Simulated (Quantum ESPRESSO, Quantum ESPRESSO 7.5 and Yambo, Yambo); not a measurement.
# WS2 (2H monolayer): G0W0 on several meshes in Yambo

Wanted: mesh dependence of G0W0 for WS2 (2H monolayer).

Program: Quantum ESPRESSO 7.5 and Yambo 5.3.0. Level of theory: PBE and many-body steps on it, plane waves. Results are calculated unless marked as measured.

## 1. Set-up

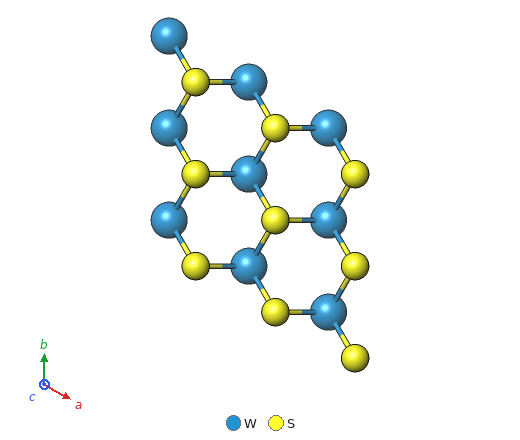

The cell as given, from above (tungsten blue, sulfur yellow). 3×3×1 cells are drawn.

The cell holds 3 atoms: 1 W and 2 S. Cell: a = 3.187 Å, b = 3.187 Å, c = 16.000 Å, α = 90.0°, β = 90.0°, γ = 120.0°. Vacuum lies along c.

The structure was relaxed with PBE. The runs that relaxed it are not among those shown. Spin-orbit coupling is left out unless a step names it.

## 2. Empty states on the mesh, 9×9×1 mesh, 200 bands

This step: Quantum ESPRESSO 7.5; DFT, PBE, plane waves, norm-conserving pseudopotentials.

The sums over transitions need many empty states on a uniform mesh; this step solves for them.

File pw.in:

```
&control
  calculation = 'nscf'
  prefix = 'x'
  outdir = 'o'
  pseudo_dir = 'pseudo'
/
&system
  ibrav = 0
  nat = 3
  ntyp = 2
  ecutwfc = 62.0
  nbnd = 200
  force_symmorphic = .true.
/
&electrons
  conv_thr = 1e-9
  electron_maxstep = 80
  diago_full_acc = .true.
  diago_thr_init = 5e-6
/
ATOMIC_SPECIES
  W 183.84 W.upf
  S 32.06 S.upf
CELL_PARAMETERS angstrom
  3.1870569639 0.0000000000 0.0000000000
  -1.5935284820 2.7600722941 0.0000000000
  0.0000000000 0.0000000000 16.0000000000
ATOMIC_POSITIONS crystal
  W 0.3333333333 0.6666666667 0.5000000000
  S 0.6666666667 0.3333333333 0.5982117567
  S 0.6666666667 0.3333333333 0.4017882433
K_POINTS automatic
  9 9 1 0 0 0
```

Started as:

```
$ OMP_NUM_THREADS=1 mpirun -n 4 pw.x -nk 4 -in pw.in > pw.out
```

What it wrote:

```text
Program PWSCF v.7.5 starts

     This program is part of the open-source Quantum ESPRESSO suite
     for quantum simulation of materials; please cite
         "P. Giannozzi et al., J. Phys.:Condens. Matter 21 395502 (2009);
         "P. Giannozzi et al., J. Phys.:Condens. Matter 29 465901 (2017);
         "P. Giannozzi et al., J. Chem. Phys. 152 154105 (2020);
     in publications or presentations arising from this work. More details at

     Atomic positions and unit cell read from directory:
     o/x.save/

     Message from routine setup:
[...]
k = 0.0000 0.2566 0.0000 (  7883 PWs)   bands (ev):

[...]
[... 13 further rows ...]
    66.6827  66.8960  66.9301  67.4412  67.6705  67.7183  67.8864  68.2864
    68.3679  68.5630  68.8763  68.9479  69.4085  69.5082  69.8251  69.8878

          k = 0.0000 0.3849 0.0000 (  7849 PWs)   bands (ev):

     [... further k-points ...]

     highest occupied, lowest unoccupied level (ev):     0.6473    2.4581

     XML data file, pseudopotentials, collected wavefunctions

=------------------------------------------------------------------------------=
   JOB DONE.
=------------------------------------------------------------------------------=
```

Run time: 51 s. Hardware: 4 MPI ranks of Arm Neoverse V2, shared host; peak memory 0.77 GiB.

This step gave:

| Quantity | Value |
| --- | --- |
| gap | 1.811 eV |
| k of the valence top | 0.3333, 0.3333, 0 |
| k of the conduction bottom | 0.3333, 0.3333, 0 |
| least direct gap | 1.811 eV |
| k points computed | 12 |
| lowest point of the top converged band, above the valence top | 67.0844 eV |

On this mesh the gap is 1.811 eV.

The density comes from a self-consistent run that is not shown.

## 3. Conversion and set-up

This step: Yambo 5.3.0; conversion and set-up on PBE, plane waves, norm-conserving pseudopotentials.

The states are converted to the many-body program's format and the q mesh is built.

Started as:

```
$ (cd o/x.save; p2y > p2y.log; mv SAVE ../..); yambo > setup.log
```

What it wrote:

```text
 Yambo, version 5.3.0

 [02] CORE Variables Setup
 =========================

  [02.01] Unit cells
  ==================

  Cell kind             :  HCP
  Atoms in the cell     :  W  S
  number of W  atoms    :  1
  number of S  atoms    :  2

  List of atomic masses
  Mass of W     :  183.8400
  Mass of S     :  32.06000

  List of atomic coordinates    : [cc]
  W1       : -0.36412E-09   3.4772       15.118      order 1
  S1       :   3.01133   1.73859  18.08730  order 2
  S2       :   3.01133   1.73859  12.14832  order 3

[...]
K/Q-points units:
 rlu = crystal or reduced units; cc = cartesian coordinates; iku = interal k-units

 Q [ 1]         [rlu]:  0.000000  0.000000  0.000000
 Q [ 2]         [rlu]: -0.63764E-17  0.11111       0.0000
 Q [ 3]         [rlu]: -0.12753E-16  0.22222       0.0000
[...]
Q [ 8]         [rlu]:  0.111111  0.333333  0.000000
 Q [ 9]         [rlu]:  0.111111  0.444444  0.000000
 Q [10]         [rlu]:  0.222222  0.222222  0.000000
 Q [11]         [rlu]:  0.222222  0.333333  0.000000
 Q [12]         [rlu]:  0.333333  0.333333  0.000000

  [03.01] X indexes
  =================

   [03.01.01] Sigma indexes
   ========================

 [06] Game Over & Game summary
```

## 4. 9×9×1

Now the one-shot GW correction: screening in the RPA, then the self-energy of the levels asked for.

This step: G0W0 on PBE, plane waves, norm-conserving pseudopotentials.

File gw2.in:

```
HF_and_locXC
gw0
dyson
ppa
em1d
rim_cut
rim_w
RandQpts= 3000000
RandGvec= 100 RL
CUTGeo= "slab z"
RandGvecW= 9 RL
EXXRLvcs= 62 Ry
VXCRLvcs= 248 Ry
Chimod= "HARTREE"
% BndsRnXp
 1 | 99 |
%
NGsBlkXp= 9.5 Ry
% LongDrXp
 1 | 1 | 0 |
%
% GbndRnge
 1 | 99 |
%
DysSolver= "n"
ExtendOut
PPAPntXp= 27.21138 eV
% QPkrange
 12 | 12 | 12 | 15 |
 1 | 1 | 12 | 15 |
%
```

Started as:

```
$ OMP_NUM_THREADS=1 mpirun -n 4 yambo -F gw2.in -J gw2 -C gw2 > gw2.log
```

What it wrote:

```text
 Yambo, version 5.3.0

 [02] CORE Variables Setup
 =========================

  [... cell, symmetries and grids as in the set-up ...]

  [02.05] Energies & Occupations
  ==============================

  [X] === General ===
  [X] Electronic Temperature                        :  0.000000  0.000000 [eV K]
  [X] Bosonic    Temperature                        :  0.000000  0.000000 [eV K]
  [X] Finite Temperature mode                       : no
  [X] El. density                                   :  0.18473E+24 [cm-3]
  [X] Fermi Level                                   :  0.647322 [eV]

  [X] === Gaps and Widths ===
  [X] Conduction Band Min                           :  1.810782 [eV]
  [X] Valence Band Max                              :  0.000000 [eV]
  [X] Filled Bands                                  :  13
  [X] Empty Bands                                   :   14  200
  [X] Direct Gap                                    :  1.810782 [eV]
  [X] Direct Gap localized at k                     :  12
  [X] Indirect Gap                                  :  1.810782 [eV]
  [X] Indirect Gap between kpts                     :  12  12
  [X] Last valence band width                       :  1.187659 [eV]
  [X] 1st conduction band width                     :  1.059072 [eV]

 [03] Transferred momenta grid and indexing
 ==========================================

 IBZ Q-points                                      :  12
 BZ  Q-points                                      :   81

 K/Q-points units:
 rlu = crystal or reduced units; cc = cartesian coordinates; iku = interal k-units

 Q [ 1]         [rlu]:  0.000000  0.000000  0.000000
 Q [ 2]         [rlu]: -0.63764E-17  0.11111       0.0000
 Q [ 3]         [rlu]: -0.12753E-16  0.22222       0.0000
 Q [ 4]         [rlu]: -0.19129E-16  0.33333       0.0000
 Q [ 5]         [rlu]: -0.25505E-16  0.44444       0.0000
 Q [ 6]         [rlu]:  0.111111  0.111111  0.000000
 Q [ 7]         [rlu]:  0.111111  0.222222  0.000000
 Q [ 8]         [rlu]:  0.111111  0.333333  0.000000
 Q [ 9]         [rlu]:  0.111111  0.444444  0.000000
 Q [10]         [rlu]:  0.222222  0.222222  0.000000
 Q [11]         [rlu]:  0.222222  0.333333  0.000000
 Q [12]         [rlu]:  0.333333  0.333333  0.000000

 [04] Coloumb potential Random Integration (RIM)
 ===============================================

 Performing RIM of v_slab

  [04.01] RIM initialization
  ==========================

  * Diagonal components only detected *

  8 x (sBL volume)        :  0.025794 [a.u.]
  sBZ random points       :  3000000
  Points outside the sBZ  :  24001124
  RL volume               :  0.261164 [a.u.]
  Integrated volume       :  0.261151 [a.u.]

  [04.02] RIM integrals
  =====================

  Gamma point sphere radius             :  0.031428 [a.u.]
  Points outside the sphere             :  2398760
  [Int_sBZ(q=0) 1/q^2]*(Vol_sBZ)^(-1/3) =:  7.374923
                                 should be <:  7.795600

  Summary of Coulomb integrals for non-metallic bands |Q|[au] RIM/Bare

  Q [1] 0.100000E-4 0.946037 * Q [2] 0.133850 0.949329
  Q [6] 0.231835 1.008287 * Q [3] 0.267700 1.013161
  Q [7] 0.354134 1.014171 * Q [4] 0.401550 1.012730
  Q [10] 0.463670 1.010442 * Q [8] 0.482603 1.009843
  Q [5] 0.535400 1.008294 * Q [11] 0.583438 1.007045
  Q [9] 0.613377 1.006430 * Q [12] 0.695504 1.005001
  Non-periodic chartesian directions : none
  Optical renormalization            :  30.23562 [au]
  Polarizability dimension           : length

 [05] Coloumb potential CutOffslab
 =================================

 Cut directionsZ
 Slab Cutoff:Z
 Symmetry test passed : yes

 [06] Dipoles
 ============

  [06.01] Setup: observables and procedures
  =========================================

  [WARNING] [x,Vnl] slows the Dipoles computation. To neglect it rename the ns.kb_pp file

 [07] Dynamic Dielectric Matrix (PPA)
 ====================================

 [WR./gw2//ndb.pp]---------------------------------------------------------------
[...]
<13|nlXC|13> = -15.29485  0.11381E-16 <13|lXC|13> = -14.44371  0.47204E-16
 <14|nlXC|14> = -10.50548 -0.65129E-18 <14|lXC|14> = -15.14410 -0.47204E-16
 <15|nlXC|15> = -10.50548 -0.15604E-17 <15|lXC|15> = -15.14411 -0.37763E-15

  Corrections @ K [12] :  [eV]
 <12|nlXC|12> = -17.31797  0.34140E-18 <12|lXC|12> = -14.09709  0.47204E-16
 <13|nlXC|13> = -15.61130 -0.94840E-17 <13|lXC|13> = -15.21879  0.94408E-16
 <14|nlXC|14> = -12.09068  0.12898E-17 <14|lXC|14> = -16.30568 -0.23629E-31
 <15|nlXC|15> = -9.213368  0.21319E-18 <15|lXC|15> = -14.23285  0.94408E-16

  [08.01] Hartree-Fock occupations report
  =======================================

  [Hartree-Fock] === General ===
  [Hartree-Fock] Electronic Temperature             :  0.000000  0.000000 [eV K]
  [Hartree-Fock] Bosonic    Temperature             :  0.000000  0.000000 [eV K]
  [Hartree-Fock] Finite Temperature mode            : no
  [Hartree-Fock] El. density                        :  0.18473E+24 [cm-3]
  [Hartree-Fock] Fermi Level                        :  0.647322 [eV]

  [Hartree-Fock] === Gaps and Widths ===
  [Hartree-Fock] Conduction Band Min                :  2.095960 [eV]
  [Hartree-Fock] Valence Band Max                   : -0.156652 [eV]
  [Hartree-Fock] Filled Bands                       :  13
  [Hartree-Fock] Empty Bands                        :   14  200
  [Hartree-Fock] Direct Gap                         :  2.707390 [eV]
  [Hartree-Fock] Direct Gap localized at k          :  11
  [Hartree-Fock] Indirect Gap                       :  2.252612 [eV]
  [Hartree-Fock] Indirect Gap between kpts          :   2   7
  [Hartree-Fock] Last valence band width            :  1.031007 [eV]
  [Hartree-Fock] 1st conduction band width          :  5.412517 [eV]

 [09] Dyson equation: Newton solver
 ==================================

  [09.01] RIM-W interpolation
  ===========================

  [WARNING] RIM-W works only for 2D semiconductors with slab cutoff
  Found compatible q grid: 2D
  q_min[ 1 ]:  0.11111      0.12925E-11   0.0000     [rlu]
   0.111111  0.055556  0.000000 [iku]
  q_min[ 2 ]:  0.63764E-17  0.11111       0.0000     [rlu]
   0.63764E-17  0.11111       0.0000     [iku]
  G-vectors :   9
  G-vectors loaded:   63
  Number of interpolated frequencies:  2

  Evaluating coefficients q = 0
  Evaluating coefficients q = 0

  [09.02] RIM-W integrals
  =======================

  8 x (sBL volume)        :  0.025794 [a.u.]
  sBZ random points       :  3000000
  Points outside the sBZ  :  24001124
  RL volume               :  0.261164 [a.u.]
  Integrated volume       :  0.261151 [a.u.]

  [09.03] RIM integrals
  =====================

  Comparison between head Wc = W - v averages: < Wc > [au] RIM-W/RIM

   < -Wc [Q = 1] > 0.278168E-1 0.392617E-4 * < -Wc [Q = 2] > 0.005188 0.005069
   < -Wc [Q = 3] > 0.001077 0.001061 * < -Wc [Q = 4] > 0.389852E-3 0.386466E-3
   < -Wc [Q = 5] > 0.183611E-3 0.182589E-3 * < -Wc [Q = 6] > 0.001524 0.001497
   < -Wc [Q = 7] > 0.537439E-3 0.532092E-3 * < -Wc [Q = 8] > 0.242114E-3 0.240673E-3
   < -Wc [Q = 9] > 0.127470E-3 0.126946E-3 * < -Wc [Q = 10] > 0.269327E-3 0.267705E-3
   < -Wc [Q = 11] > 0.146557E-3 0.145976E-3 * < -Wc [Q = 12] > 0.905772E-4 0.903212E-4

  Comparison between head Wc = W - v averages: < Wc > [au] RIM-W/RIM

   < -Wc [G = 1,G`=0] > 0.278168E-1 0.392617E-4 * < -Wc [G = 2,G`=0] >-0.001383 0.000000
   < -Wc [G = 3,G`=0] >-0.001383 0.000000 * < -Wc [G = 4,G`=0] >-0.593621E-6  0.00000
   < -Wc [G = 5,G`=0] >-0.593621E-6  0.00000 * < -Wc [G = 6,G`=0] > 0.100028E-3  0.00000
   < -Wc [G = 7,G`=0] > 0.100028E-3  0.00000 * < -Wc [G = 8,G`=0] >-0.142937E-4  0.00000
   < -Wc [G = 9,G`=0] >-0.142937E-4  0.00000

 [10] G0W0 (W PPA)
 =================

 [  GW  ] Bands range     :    1   99
 [GW/PPA] G damping       :  0.100000 [eV]

 QP @ state[ 1 ] K range:  1  1
 QP @ state[ 1 ] b range:  12  15
 QP @ state[ 2 ] K range:  12  12
 QP @ state[ 2 ] b range:  12  15

  Sc/G bands                                       :    1   99
  Sc/G damping                                     :  0.100000 ev
  Sc bands terminator                              : no
  Sx RL components                                 :   7845

  QP @ state[ 1 ] K range                          :  1  1
  QP @ state[ 1 ] b range                          :  12  15
  QP @ state[ 2 ] K range                          :  12  12
  QP @ state[ 2 ] b range                          :  12  15
  GF energies kind                                 : Perdew, Burke & Ernzerhof(X)+Perdew, Burke & Ernzerhof(C)
  GF WF`s kind                                     : Perdew, Burke & Ernzerhof(X)+Perdew, Burke & Ernzerhof(C)
  Xs energies kind                                 : Perdew, Burke & Ernzerhof(X)+Perdew, Burke & Ernzerhof(C)
  Xs WF`s kind                                     : Perdew, Burke & Ernzerhof(X)+Perdew, Burke & Ernzerhof(C)

 [14] Game Over & Game summary
```

Numbers from this step:

* G0W0 gap on the points computed: 2.865 eV
* starting gap on the mesh: 1.811 eV
* k of the valence top: 0.3333, 0.3333, 0
* k of the conduction bottom: 0.3333, 0.3333, 0
* least direct G0W0 gap on the computed points: 2.865 eV
* Z at the valence top: 0.7676
* Z at the conduction bottom: 0.7673

The gap on the mesh goes from 1.81 eV to 2.87 eV, a correction of +1.05 eV.

## 5. Empty states on the mesh, 6×6×1 mesh, 99 bands

This step: Quantum ESPRESSO 7.5; DFT, PBE, plane waves, norm-conserving pseudopotentials.

pw.in, as its differences from that of step 2:

```diff
@@ -11,3 +11,3 @@
   ecutwfc = 62.0
-  nbnd = 200
+  nbnd = 99
   force_symmorphic = .true.
@@ -32,2 +32,2 @@
 K_POINTS automatic
-  9 9 1 0 0 0
+  6 6 1 0 0 0
```

Started as:

```
$ OMP_NUM_THREADS=1 mpirun -n 4 pw.x -nk 4 -in pw.in > pw.out
```

What it wrote:

```text
[banner, memory and clock lines left out]
Program PWSCF v.7.5 starts

     Atomic positions and unit cell read from directory:
     o/x.save/

     Message from routine setup:
     using ibrav=0 with symmetry is DISCOURAGED, use correct ibrav instead

     G-vector sticks info

     bravais-lattice index     =            0
     lattice parameter (alat)  =       6.0227  a.u.
     unit-cell volume          =     949.7884 (a.u.)^3
     number of atoms/cell      =            3
     number of atomic types    =            2
     number of electrons       =        26.00
[...]
37.9349  38.0332  38.8467

          k = 0.0000 0.1925 0.0000 (  7875 PWs)   bands (ev):

[...]
38.9427  39.3580  39.5116

          k = 0.0000 0.3849 0.0000 (  7849 PWs)   bands (ev):

[...]
35.4830  35.6873  36.2715  36.5802  36.5982  36.6292  37.5116  37.8187
    38.2043  38.5283  38.6094  39.2866  39.5229  40.1952  40.3133  40.4609
    40.7178  41.2156  41.2836

          k = 0.0000-0.5774 0.0000 (  7782 PWs)   bands (ev):

     [... further k-points ...]

     highest occupied, lowest unoccupied level (ev):     0.6473    2.4581

     XML data file, pseudopotentials, collected wavefunctions
```

Elapsed: 13 s, on 4 MPI ranks; peak memory 0.52 GiB.

Numbers from this step:

```yaml
gap: 1.811 eV
k_of_the_valence_top: 0.3333, 0.3333, 0
k_of_the_conduction_bottom: 0.3333, 0.3333, 0
least_direct_gap: 1.811 eV
k_points_computed: 7
lowest_point_of_the_top_converged_band_above_the_valence_top: 38.20 eV
```

On this mesh the gap is 1.811 eV.

(Part 1 of 2 ends here.)

[Paths, hosts, dates, memory and timing lines, banners, echoed tables and standing remarks are left out of the program output.]

[Logs are printed without paths, hosts, clocks, repeated set-up lines and the standing remarks that a program may print on its own settings, such as how far it seeks lower states.]

[Runs of the session that timed out or met a known fault of the program may be left out.]

[Hosts, paths, dates, database ids (printed as entryN), source tags and the programs' standing remarks are cut or masked in the printed files.]
